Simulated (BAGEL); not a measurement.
# HF/STO-3G (density fitting with qzvpp-jkfit) run of CH5BClO− (SMILES CO[BH2-]Cl)

Aim: the vertical singlet–triplet gap of CH5BClO− at HF/STO-3G (density fitting with qzvpp-jkfit), from 2 runs. 

Program for the calculation: BAGEL 1.2.2.

4 further runs of the same task are left out: 4 that didn't finish.

## (1) The molecule

CH5BClO− has 9 atoms, charge -1, and is taken as a singlet. SMILES: `CO[BH2-]Cl`. The shape is that of a GFN2-xTB optimisation. This is one conformer, not always the lowest.

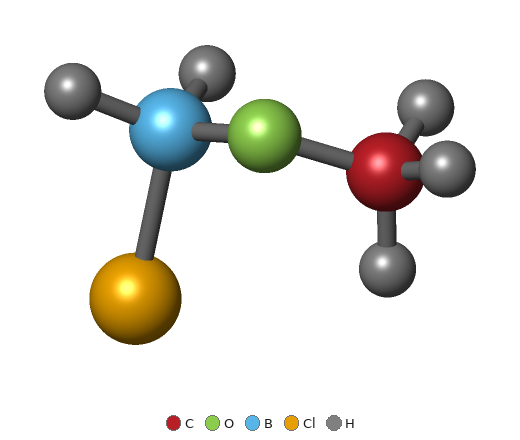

The structure, seen from a chosen angle (carbon red, oxygen green, boron blue, chlorine amber, hydrogen grey).

## (2) A single-point energy at HF/STO-3G (density fitting with qzvpp-jkfit)

The input, input.json:

```json
{ "bagel" : [

{
  "title" : "molecule",
  "basis" : "sto-3g",
  "df_basis" : "qzvpp-jkfit",
  "angstrom" : "true",
  "geometry" : [
    { "atom" : "C", "xyz" : [   -0.086810,    1.195690,    0.242840 ] },
    { "atom" : "O", "xyz" : [    0.795580,    0.227980,   -0.203260 ] },
    { "atom" : "B", "xyz" : [    0.329410,   -1.143120,   -0.142950 ] },
    { "atom" : "Cl", "xyz" : [   -1.086130,   -1.390280,   -1.424870 ] },
    { "atom" : "H", "xyz" : [   -1.004390,    1.223220,   -0.364980 ] },
    { "atom" : "H", "xyz" : [   -0.388630,    1.022330,    1.291410 ] },
    { "atom" : "H", "xyz" : [    0.407050,    2.174230,    0.177440 ] },
    { "atom" : "H", "xyz" : [   -0.181000,   -1.440460,    0.918460 ] },
    { "atom" : "H", "xyz" : [    1.214930,   -1.869600,   -0.494090 ] }
  ]
},
{
  "title" : "hf",
  "charge" : -1
},
{
  "title" : "print",
  "file" : "orbitals.molden",
  "orbitals" : "true"
}

]}
```

The run is started by

```bash
$ BAGEL_NUM_THREADS=1 BAGEL input.json > input.out
```

Standard output:

```text
* using 1 threads per process

  ===============================================================
  ===============================================================

  *** Geometry ***

  { "atom" : "C", "xyz" : [     -0.164047,      2.259527,      0.458901 ] },
  { "atom" : "O", "xyz" : [      1.503428,      0.430820,     -0.384106 ] },
  { "atom" : "B", "xyz" : [      0.622495,     -2.160184,     -0.270136 ] },
  { "atom" : "Cl", "xyz" : [     -2.052488,     -2.627248,     -2.692614 ] },
  { "atom" : "H", "xyz" : [     -1.898022,      2.311551,     -0.689712 ] },
  { "atom" : "H", "xyz" : [     -0.734404,      1.931924,      2.440411 ] },
  { "atom" : "H", "xyz" : [      0.769213,      4.108699,      0.335313 ] },
  { "atom" : "H", "xyz" : [     -0.342040,     -2.722075,      1.735638 ] },
  { "atom" : "H", "xyz" : [      2.295885,     -3.533032,     -0.933695 ] },

  Number of auxiliary basis functions:      445

  Since a DF basis is specified, we compute 2- and 3-index integrals:
    o Being stored without compression. Storage requirement is 0.003 GB

  Number of basis functions:       29
  Number of electrons      :       41

    * METHOD: MOLECULE                             0.12

  *** RHF ***

  === Nuclear Repulsion ===
   150.5402655147

      * DIIS with orbital gradients will be used.

  === RHF iteration (sto-3g) ===
      0       -593.04460684          0.01574525           0.01
      1       -593.11071997          0.00428270           0.01
      2       -593.11617672          0.00118466           0.01
      3       -593.11676453          0.00016565           0.01
      4       -593.11677840          0.00002781           0.01
      5       -593.11677879          0.00000399           0.01
      6       -593.11677880          0.00000100           0.01
      7       -593.11677880          0.00000022           0.01
      8       -593.11677880          0.00000004           0.01
      9       -593.11677880          0.00000001           0.01
    * SCF iteration converged.

    * Permanent dipole moment:
           (    0.261771,    -1.137627,    -0.300073) a.u.

    * METHOD: HF                                   0.19

    * METHOD: PRINT                                0.00

  ===============================================================
```

It took 0.46 s on 1 thread of Arm Neoverse V2, shared host.

## (3) The triplet at the same level

The input, calc.json:

```json
{ "bagel": [

{
  "title": "molecule",
  "basis": "sto-3g",
  "df_basis": "qzvpp-jkfit",
  "angstrom": true,
  "geometry": [
    { "atom": "C", "xyz": [      -0.086810,       1.195690,       0.242840 ] },
    { "atom": "O", "xyz": [       0.795580,       0.227980,      -0.203260 ] },
    { "atom": "B", "xyz": [       0.329410,      -1.143120,      -0.142950 ] },
    { "atom": "Cl", "xyz": [      -1.086130,      -1.390280,      -1.424870 ] },
    { "atom": "H", "xyz": [      -1.004390,       1.223220,      -0.364980 ] },
    { "atom": "H", "xyz": [      -0.388630,       1.022330,       1.291410 ] },
    { "atom": "H", "xyz": [       0.407050,       2.174230,       0.177440 ] },
    { "atom": "H", "xyz": [      -0.181000,      -1.440460,       0.918460 ] },
    { "atom": "H", "xyz": [       1.214930,      -1.869600,      -0.494090 ] }
  ]
},

{ "title": "uhf", "charge": -1, "nopen": 2 },

{ "title": "print", "file": "orbitals.molden", "orbitals": true }

]}
```

The run is started by

```bash
$ BAGEL_NUM_THREADS=1 BAGEL calc.json > calc.out
```

Standard output:

```text
* using 1 threads per process

  ===============================================================
  ===============================================================

  *** Geometry ***

  { "atom" : "C", "xyz" : [     -0.164047,      2.259527,      0.458901 ] },
  { "atom" : "O", "xyz" : [      1.503428,      0.430820,     -0.384106 ] },
  { "atom" : "B", "xyz" : [      0.622495,     -2.160184,     -0.270136 ] },
  { "atom" : "Cl", "xyz" : [     -2.052488,     -2.627248,     -2.692614 ] },
  { "atom" : "H", "xyz" : [     -1.898022,      2.311551,     -0.689712 ] },
  { "atom" : "H", "xyz" : [     -0.734404,      1.931924,      2.440411 ] },
  { "atom" : "H", "xyz" : [      0.769213,      4.108699,      0.335313 ] },
  { "atom" : "H", "xyz" : [     -0.342040,     -2.722075,      1.735638 ] },
  { "atom" : "H", "xyz" : [      2.295885,     -3.533032,     -0.933695 ] },

  Number of auxiliary basis functions:      445

  Since a DF basis is specified, we compute 2- and 3-index integrals:
    o Being stored without compression. Storage requirement is 0.003 GB

  Number of basis functions:       29
  Number of electrons      :       41

    * METHOD: MOLECULE                             0.12

  *** Open-shell HF ***

  === Nuclear Repulsion ===
   150.5402655147

      * DIIS with orbital gradients will be used.

  === UHF iteration (sto-3g) ===
      0       -592.56829330          0.03095556           0.03
      1       -592.66853139          0.00953393           0.02
      2       -592.68235280          0.00396901           0.03
      3       -592.68634407          0.00227005           0.02
      4       -592.68856217          0.00134441           0.03
      5       -592.68999575          0.00102976           0.02
      6       -592.69087498          0.00075821           0.03
      7       -592.69130616          0.00060678           0.03
      8       -592.69168141          0.00042674           0.03
      9       -592.69186633          0.00028416           0.03
     10       -592.69197965          0.00016812           0.02
     11       -592.69201226          0.00009527           0.03
     12       -592.69202265          0.00004551           0.03
     13       -592.69202581          0.00003084           0.02
     14       -592.69202802          0.00002250           0.02
     15       -592.69202986          0.00001666           0.03
     16       -592.69203093          0.00001252           0.03
     17       -592.69203162          0.00000724           0.03
     18       -592.69203179          0.00000446           0.03
     19       -592.69203181          0.00000251           0.02
     20       -592.69203182          0.00000179           0.03
     21       -592.69203182          0.00000147           0.03
     22       -592.69203182          0.00000127           0.03
     23       -592.69203182          0.00000068           0.03
     24       -592.69203183          0.00000046           0.02
     25       -592.69203183          0.00000030           0.02
     26       -592.69203183          0.00000022           0.03
     27       -592.69203183          0.00000013           0.03
     28       -592.69203183          0.00000007           0.02
     29       -592.69203183          0.00000004           0.03
     30       -592.69203183          0.00000003           0.03
     31       -592.69203183          0.00000002           0.02
     32       -592.69203183          0.00000002           0.03
     33       -592.69203183          0.00000001           0.02
     34       -592.69203183          0.00000000           0.02
    * SCF iteration converged.

    * S^2 (UHF) is 2.0082

    * Permanent dipole moment:
           (   -0.261134,    -3.114594,    -0.791193) a.u.

    * METHOD: UHF                                  0.94

    * METHOD: PRINT                                0.00

  ===============================================================
```

Run time: 1.2 s. Hardware: 1 thread of Arm Neoverse V2, shared host.

## (4) Results

Level: HF/STO-3G (density fitting with qzvpp-jkfit).

| quantity | value |
| --- | --- |
| singlet: total energy | -593.11678 Eh |
| singlet: HOMO energy | -2.10 eV |
| singlet: LUMO energy | 20.02 eV |
| singlet: HOMO–LUMO gap (to an unbound level, set by the basis) | 22.12 eV |
| triplet: total energy | -592.69203 Eh |
| triplet: ⟨S²⟩ | 2.008 |
| vertical energy of the triplet above the singlet | 11.558 eV |

**Reading.** At this shape the triplet lies 11.56 eV (267 kcal/mol) above the singlet. For an anion a state so high probably lies above electron detachment. In a minimal basis such a difference can be off by several eV, whatever the method.
